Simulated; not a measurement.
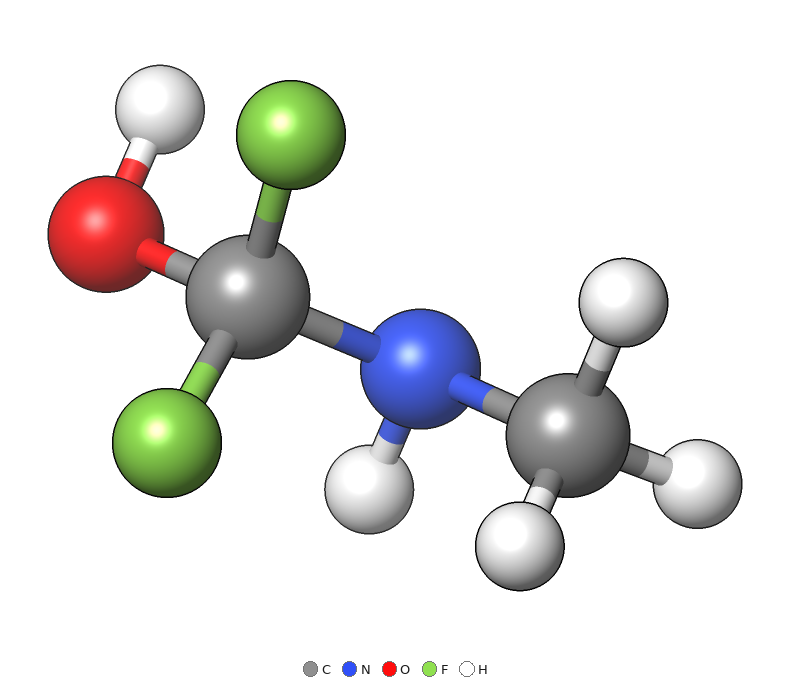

The structure as it stands in the input.

The calculation was set up as follows.

```yaml
crystal:
  periodic: [false, false, false]
  atoms:
    - {symbol: C, position_ang: [0.523400, -0.003000, -1.338000]}
    - {symbol: N, position_ang: [-0.598100, -0.001800, -0.366900]}
    - {symbol: C, position_ang: [-0.082600, -0.052300, 0.941000]}
    - {symbol: O, position_ang: [-1.007800, -0.059100, 1.887000]}
    - {symbol: F, position_ang: [0.695000, -1.170000, 1.104600]}
    - {symbol: F, position_ang: [0.707400, 1.043800, 1.212800]}
    - {symbol: H, position_ang: [1.105100, 0.952100, -1.244100]}
    - {symbol: H, position_ang: [1.169100, -0.815600, -1.288400]}
    - {symbol: H, position_ang: [0.044900, 0.068800, -2.312600]}
    - {symbol: H, position_ang: [-1.101200, -0.871000, -0.442800]}
    - {symbol: H, position_ang: [-1.390000, 0.851100, 1.868100]}
basis:
  gaussian: {orbitals: def2-SVP}
hamiltonian: {xc: pbe, dispersion: d4}
relax: {f_tol: 0.03, max_steps: 200}
```

Result (its end):

```
mean field -11106.50463582 eV, -408.1565171073 hartree, gradient 2.9e-5 eV, S^2 0.000000; 1 other end points of the search recorded, 0 dependent functions left out
the calculation of the forces begins
reference -11106.50466252 eV, -408.1565180883 hartree; 25, 25 occupied and 84, 84 virtual orbitals, 1217 factors
Total energy: -11106.68903533 eV, -408.1632936640 hartree
Atom 0 at     0.490327     0.032937    -1.379263 Å, force    -0.001645    -0.002166    -0.001293 eV/Å
Atom 1 at    -0.494196    -0.001006    -0.301463 Å, force     0.002721     0.001062    -0.004801 eV/Å
Atom 2 at     0.003150    -0.039762     1.025192 Å, force    -0.006335    -0.000742     0.000802 eV/Å
Atom 3 at    -1.008727    -0.021676     1.944937 Å, force     0.004763    -0.001889     0.001246 eV/Å
Atom 4 at     0.751248    -1.158120     1.313528 Å, force     0.000320     0.000194     0.000981 eV/Å
Atom 5 at     0.865253     1.020585     1.194844 Å, force     0.003480     0.000787     0.001113 eV/Å
Atom 6 at     1.128958     0.928140    -1.258577 Å, force    -0.001174     0.000435     0.000468 eV/Å
Atom 7 at     1.152957    -0.862660    -1.410804 Å, force     0.000826     0.000622     0.000358 eV/Å
Atom 8 at    -0.035879     0.119064    -2.349308 Å, force     0.000626     0.000036     0.000842 eV/Å
Atom 9 at    -1.171791    -0.762184    -0.417197 Å, force    -0.000454     0.000168    -0.000000 eV/Å
Atom 10 at    -1.616099     0.687683     1.658811 Å, force    -0.003128     0.001493     0.000284 eV/Å
Dipole moment:    -0.372296     0.051051    -0.459391 e Å
```

Run time: a run of the calculation behind this (11 atoms in its input) took 16 s on 4 threads of Arm Neoverse V1. The command was `dft run in.yaml --threads 4 --pin off --events-out ev --progress --plain --max-ram 10444MiB`. The host was shared with other jobs. The program was a development build.
